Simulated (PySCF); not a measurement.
**Run report: C₄H₁₄BN, NMR shielding calculation**

C₄H₁₄BN (B(NMe2Et)H3), computed with GIAO PBE0/pcSseg-1 NMR shielding, non-relativistic, gas phase (PySCF 2.14.0).

The geometry comes from this level: PBE0-D3(BJ)/def2-SVP. It belongs to a series of runs on one base structure; here: donor: NH3 to NMe2Et. Figures and captions count atoms from 1; the log counts them from 0 in places.

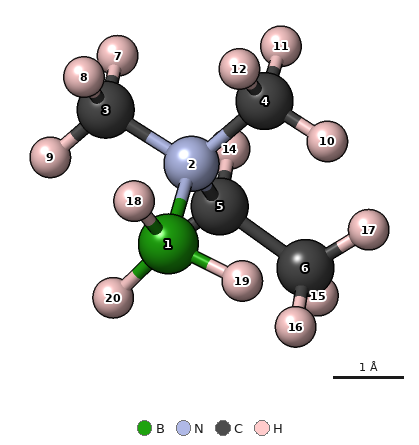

Fig. 1: The structure as given in the input (ball-and-stick view, seen at a tilt; atoms are numbered from 1 in the order of the input).

## Input
```
{"job": {"kind": "nmr", "xc": "PBE0", "basis": "pcSseg-1"}, "charge": 0, "multiplicity": 1}
B      0.439451    -0.052260    -1.609042
N      0.414410    -0.068576     0.033736
C      1.455948    -1.002163     0.494417
C      0.720747     1.279167     0.538314
C     -0.892645    -0.553718     0.558092
C     -2.105613     0.252987     0.153394
H      1.463791    -1.060432     1.595322
H      2.429838    -0.658220     0.127650
H      1.254959    -1.993248     0.069785
H     -0.015025     1.991643     0.150886
H      0.717443     1.292499     1.640840
H      1.709110     1.573830     0.165319
H     -0.995166    -1.584277     0.189757
H     -0.810311    -0.599952     1.659482
H     -2.999130    -0.217206     0.589792
H     -2.218846     0.276119    -0.937629
H     -2.068496     1.288199     0.522672
H      1.605364     0.180172    -1.909041
H     -0.312319     0.838973    -1.978005
H      0.068901    -1.169367    -1.956422
```

The first line tells a small driver script what to run in PySCF; the rest is the geometry in Å.

Hardware: 1 CPU thread, shared host.

Launched with:
```bash
OMP_NUM_THREADS=1 python <driver script> task.json out
```

## Log
```
coarse grid: 15176 points
cycle   1  E = -240.0123187420  dE =  2.884e-01  |g| = 4.483e-01  |ddm| = 3.511e+00
cycle   2  E = -240.0159430136  dE = -3.624e-03  |g| = 4.766e-01  |ddm| = 8.877e-01
cycle   3  E = -240.0711839074  dE = -5.524e-02  |g| = 6.018e-02  |ddm| = 3.839e-01
cycle   4  E = -240.0717617144  dE = -5.778e-04  |g| = 3.187e-02  |ddm| = 7.257e-02
cycle   5  E = -240.0719957169  dE = -2.340e-04  |g| = 4.064e-03  |ddm| = 2.783e-02
cycle   6  E = -240.0719993253  dE = -3.608e-06  |g| = 1.668e-03  |ddm| = 4.944e-03
final grid: 142240 points
cycle   7  E = -240.1087870706  dE = -8.201e-05  |g| = 1.047e-02  |ddm| = 3.932e-02
cycle   8  E = -240.1087806804  dE =  6.390e-06  |g| = 1.162e-02  |ddm| = 1.862e-02
cycle   9  E = -240.1088161486  dE = -3.547e-05  |g| = 8.988e-04  |ddm| = 9.929e-03
cycle  10  E = -240.1088163014  dE = -1.528e-07  |g| = 3.807e-04  |ddm| = 9.168e-04
cycle  11  E = -240.1088163287  dE = -2.734e-08  |g| = 6.799e-05  |ddm| = 2.340e-04
cycle  12  E = -240.1088163296  dE = -8.949e-10  |g| = 2.703e-05  |ddm| = 7.628e-05
```

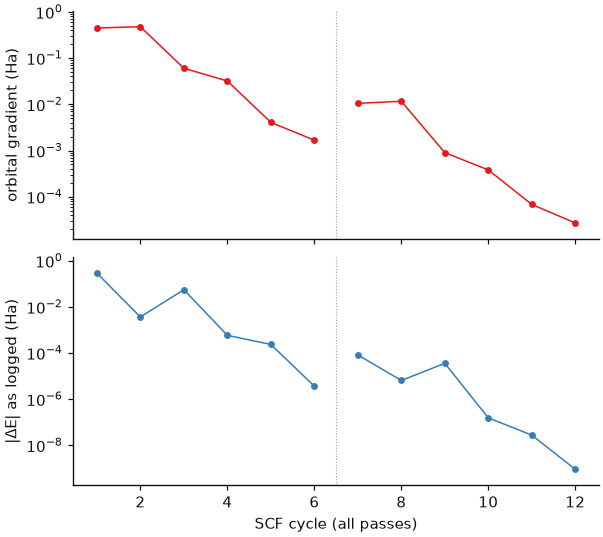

Fig. 2: Convergence of the self-consistent field: orbital gradient and size of the energy change against the SCF cycle. The dotted line marks the change from a coarse to the final integration grid. The first 6 cycles use a coarse grid, the final grid takes over at cycle 7, and the field converges after 12 cycles in all.

```
converged SCF energy = -240.1088163296

GIAO shielding tensors (ppm)
atom      isotropic    diamagn.    paramagn.     s11        s22        s33       span
  0 B      115.501     192.146     -76.646     95.100    101.809    149.594     54.494
  1 N      203.690     320.581    -116.890    187.273    203.108    220.691     33.418
  2 C      127.766     249.034    -121.268     97.286    104.012    182.000     84.714
  3 C      135.746     249.895    -114.149    104.757    120.348    182.133     77.376
  4 C      122.978     249.721    -126.743     97.174    105.085    166.676     69.503
  5 C      172.526     247.133     -74.607    162.448    171.514    183.616     21.168
  6 H       29.429      30.893      -1.464     25.954     26.680     35.653      9.699
  7 H       28.525      30.666      -2.141     24.875     26.215     34.484      9.609
  8 H       28.559      30.733      -2.174     25.107     26.164     34.406      9.298
  9 H       28.365      31.869      -3.504     24.370     27.238     33.487      9.116
 10 H       29.799      31.495      -1.696     26.323     26.573     36.502     10.179
 11 H       28.760      31.066      -2.305     25.070     26.714     34.497      9.427
 12 H       28.642      32.607      -3.965     24.133     28.528     33.264      9.131
 13 H       29.243      32.818      -3.574     24.412     29.387     33.930      9.518
 14 H       30.414      28.048       2.367     25.924     27.372     37.946     12.022
 15 H       29.042      29.860      -0.819     23.931     28.754     34.440     10.508
 16 H       30.218      30.350      -0.133     25.526     29.561     35.566     10.040
 17 H       29.268      32.269      -3.001     26.656     26.769     34.379      7.723
 18 H       29.040      32.639      -3.599     25.566     27.459     34.095      8.529
 19 H       29.455      32.280      -2.825     26.341     26.973     35.051      8.709
```

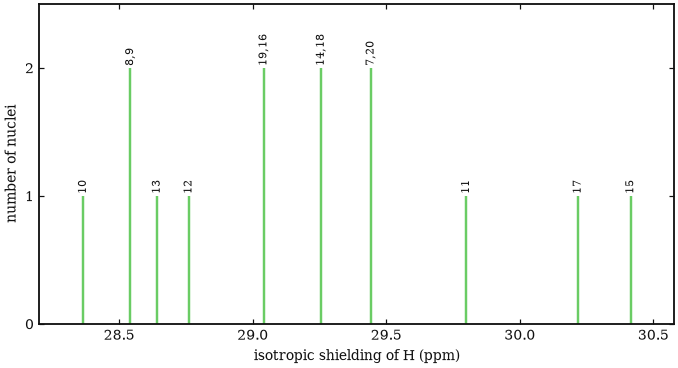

Fig. 3: Isotropic shieldings of the hydrogen nuclei in this fixed geometry, labelled by atom number; shielding grows to the right, so chemical shift grows to the left. The least shielded is H10 (28.4 ppm), the most shielded H15 (30.4 ppm).

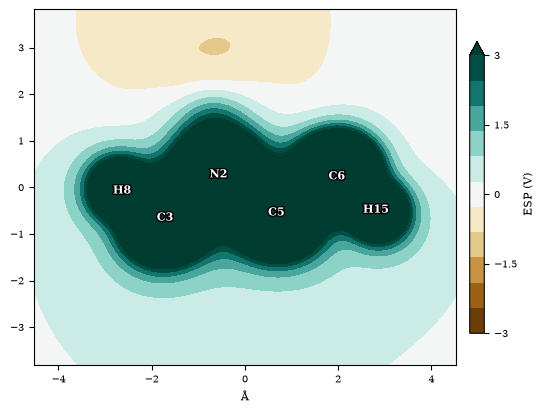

Fig. 4: Electrostatic potential on the plane of atoms C5, C6 and H15. The section cuts through N, C and H sites.

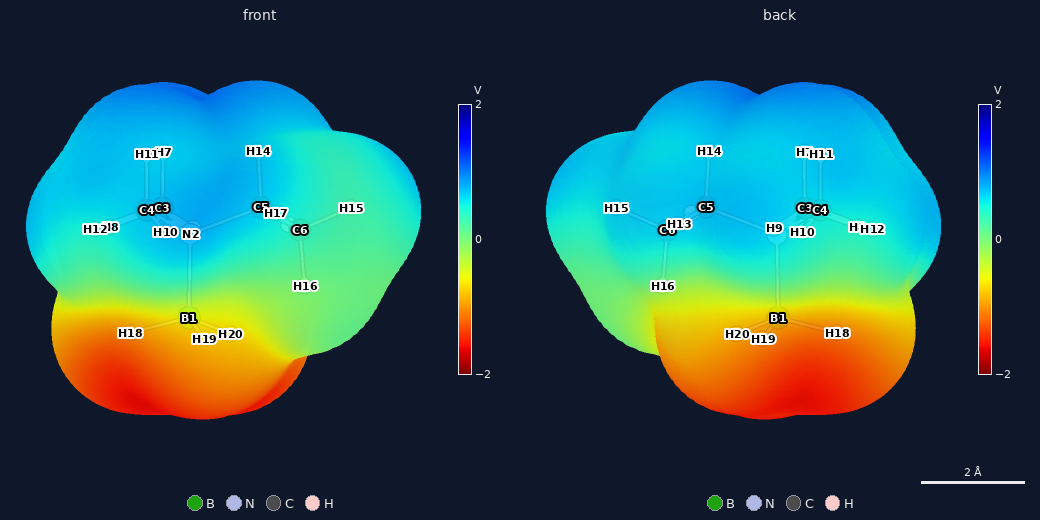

Fig. 5: The molecular electrostatic potential painted on the density surface at 0.001 e/bohr³, seen at a tilt and from behind; the colour scale runs from red (negative) to blue (positive). A positive charge is drawn to the negative regions and a negative charge to the positive ones.

## Results in brief

| quantity | value |
| --- | --- |
| outcome | converged |
| total energy | −240.108816 hartree |
| HOMO | −7.54 eV |
| LUMO | 0.94 eV |
| dipole moment | 5.08 D |
| isotropic shielding, B | 115.5 ppm |
| isotropic shielding, N | 203.7 ppm |
| isotropic shielding, C | 123.0 to 172.5 ppm |
| isotropic shielding, H | 28.4 to 30.4 ppm |
| wall time | 65 s |
| peak memory | 0.97 GiB |

Hardware: one thread of AMD EPYC. The machine was shared with other jobs.
